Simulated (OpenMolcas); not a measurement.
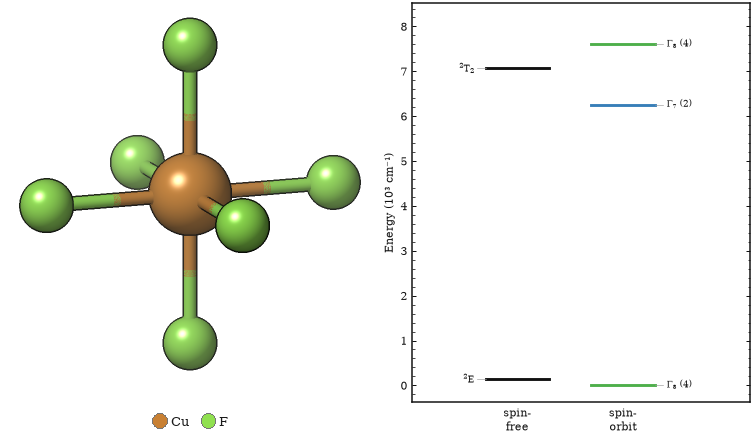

Cu²⁺ (3d⁹) as a dopant in CsCaF₃, a cluster with its 6 nearest F⁻ at 2.040 Å (octahedron) embedded in model potentials and point charges; the geometry was set, not optimised, and its levels. Labels give the representation in O, Td, D4 or D3 as the site allows (double group for half-integer spin) where it could be assigned and, in brackets, the degeneracy; spin-free states, where drawn, share the zero of the spin-orbit levels. The calculation used state-averaged SS-CASPT2, IPEA shift 0.25, imaginary shift 0.1 hartree, closed shells 3s 3p correlated, active space 9 electrons in the shell 3d, basis ANO-RCC-VTZP on the metal and ANO-RCC-VDZP on the ligands, DKH2 scalar Hamiltonian, spin-orbit coupling by RASSI with atomic mean-field integrals (OpenMolcas).

### What does the figure show?

The ground level is Γ₈, 4-fold degenerate, 100 % from states of spin multiplicity 2. The next level lies at 6,260 cm⁻¹ (Γ₇). The lowest spin-free state is ²E, from the free-ion D term; of the same spin there follows at 6,930 cm⁻¹ (²T₂) above it. A ligand-field fit to the spin-free states gives |10Dq| = 6,930 cm⁻¹.

Known limits: orbital doublet at a regular site, Jahn-Teller distortion not allowed for; single d shell for a late 3d ion, CASPT2 field may be too large; the geometry is set by hand, with no relaxation and no charge compensation.

The OpenMolcas run behind this (15 atoms in its input) needed 27 s (wall time) on one thread of Arm Neoverse V1. Command: `OMP_NUM_THREADS=1 MOLCAS_MEM=2457 MOLCAS_PROJECT=a pymolcas a.inp > a.log`. The host was shared with other jobs, which can slow a run.
